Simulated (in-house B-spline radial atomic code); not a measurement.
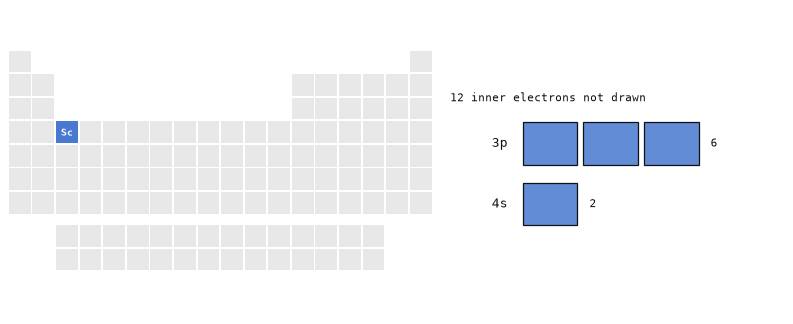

Left, the place of scandium in the periodic table; right, the outer shells of the closed core: a box for each of the 2l + 1 orbitals, shaded by the share of the shell that is filled, with the electron count at the right.

Many-body perturbation calculation for Sc

Sc, core [Ar] 4s2. Level asked for: frozen-core Dirac-Hartree-Fock, second-order and RPA-screened correlation potential (Brueckner orbitals), static core-polarisation RPA, no-pair Dirac-Coulomb, B-spline basis (in-house B-spline radial atomic code).

### What the run reported

- outcome: ended with an error
- hardware: 1 CPU thread, shared host
- wall time: 6.7 s

### What went wrong

The run ended with an error; the driver noted: error: ValueError('array must not contain infs or NaNs').

### Input
```
basis_form = 2
Z = 21
core_configuration = [Ar] 4s2
rms_radius = 3.5459
mass_number = 45
speed_of_light = 137.035999084
```

Launched within a batch (the task file carries these settings):
```bash
python <driver script> task.json out
```

The program writes its results to a structured record and prints no log; tables and figures of this report are taken from that record.
